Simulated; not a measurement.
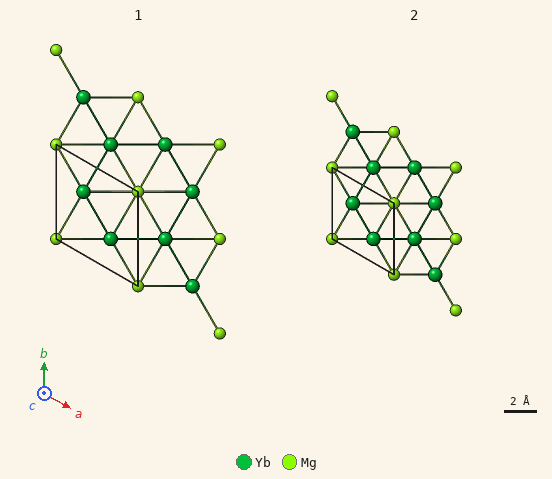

Two geometries of a crystal of Yb₄Mg (a generated structure, set up in P6/mmm) (coarse preliminary run), drawn at one scale. One is the start of a relaxation, the other its converged end. A ball-and-stick model of the cell of the calculation, repeated 2 × 2 × 1 with one cell outlined, seen along the c axis.

Theory: DFT PBE, scalar-relativistic, plane waves, PAW. Set-up: plane-wave cutoff 420 eV; k-point mesh 6 × 6 × 4; occupations gaussian; smearing width 0.1 eV; no spin polarisation; cell and atoms relaxed; force threshold 0.04 eV/Å; at most 70 steps.

**Which geometry has the lower energy?**

Structure 1 is the relaxed one. No atom moves by more than 0.005 Å relative to the cell. The volume changes by +87.2 %, with a = b 4.517 → 5.977 Å (+32.3 %), c 6.366 → 6.805 Å (+6.9 %). Near-neighbour distances that change, for instance: Yb–Yb 2.608 → 3.451 Å, Mg–Yb 2.608 → 3.451 Å, Yb–Yb 3.183 → 3.402 Å. The space group stays P6/mmm (No. 191). Over 9 accepted moves (11 points after the start) the energy falls by 1398 meV per atom. All forces vanish by symmetry, so only the cell relaxes. Pressure: 26.44 GPa at the start and 0.07 GPa at the end. The SCF was repeated twice at an unchanged geometry on a basis and grid sized afresh for the cell, which shifted the energy by 64.2 meV per atom at most.

Limits of the set-up: 4f states are treated without a Hubbard U.

The PBE cell relaxation behind this (5 atoms in its input) needed 4.1 min (wall time) on one thread of Arm Neoverse V2, with a peak memory of 0.56 GiB. The command was `dft run input.yaml --threads 1 --pin off --max-ram 2560MiB --backend cpu --events-out ev --progress --plain --runs-dir out`. The host was shared with other jobs. The program was a development build.
